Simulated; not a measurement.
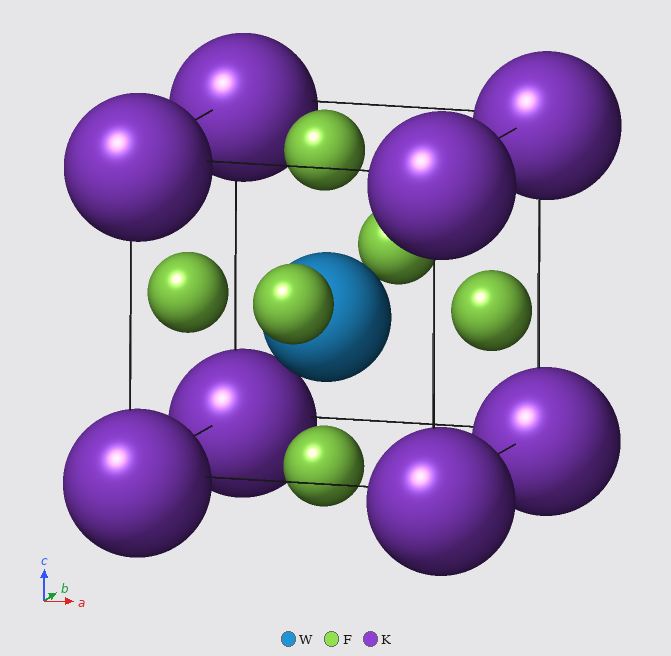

The crystal in a spheres-only representation, seen slightly off an axis. Thin lines show the simulation cell, with boundary atoms drawn in all their periodic places.

```yaml
crystal:
  lattice:
    - [4.16168, -0.02888, 0.02512]
    - [-0.02888, 4.09836, 0.01692]
    - [0.02512, 0.01692, 4.14365]
  atoms:
    - { symbol: W, position: [0.50355, 0.40873, 0.44325] }
    - { symbol: F, position: [0.48069, 0.45336, 0.96192] }
    - { symbol: F, position: [0.02093, 0.48524, 0.47906] }
    - { symbol: F, position: [0.52987, 0.01725, 0.56056] }
    - { symbol: K, position: [0.02191, 0.00537, 0.96599] }
```

Method: DFT, PAW plane waves, PBE, spin-orbit; E_cut = 420 eV, a 4×5×4 sampling of the Brillouin zone, Fermi-Dirac smearing of 0.1 eV, spinor wavefunctions. The state is ferromagnetic. The pressure of the cell is 31 GPa.

Predict the Bader charges.

Answer. K +0.78 e; W +1.58 e; F -0.81 to -0.75 e.

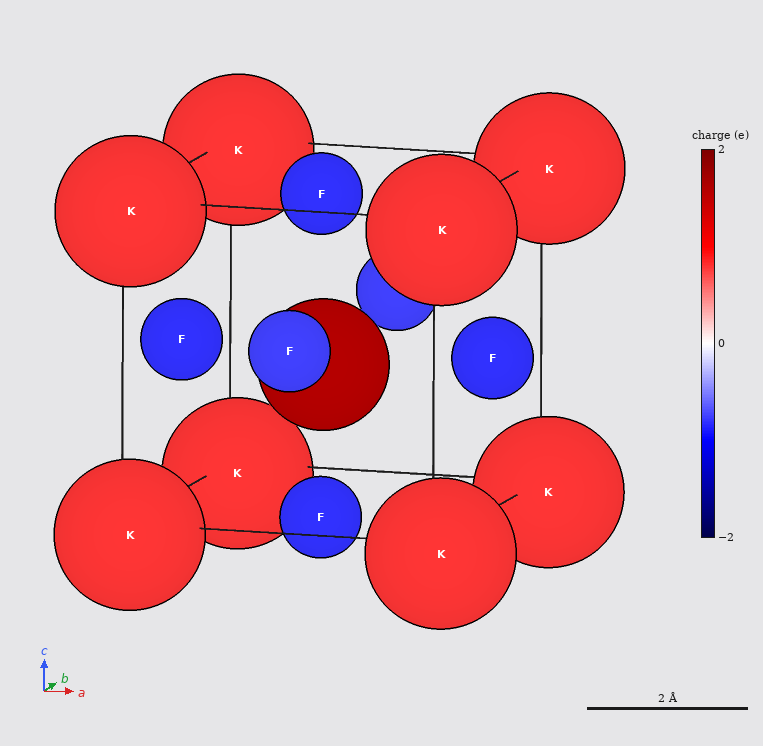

The atoms coloured by those charges.

Note that this is a generated cell, made by substituting some atoms of a known structure, with the atoms shaken, and that it hasn't been relaxed. An electronic-structure calculation with the program was run on it.

At this level of theory the cell isn't at rest (compressed, at 31 GPa and forces up to 12.3 eV/Å), so its distances can differ from those at equilibrium, the more so the softer the solid, and its magnetic state may change on relaxation.

The run behind this (5 atoms in its input) took 84 s (wall time) on 2 threads (processor not recorded). The program was a development build.
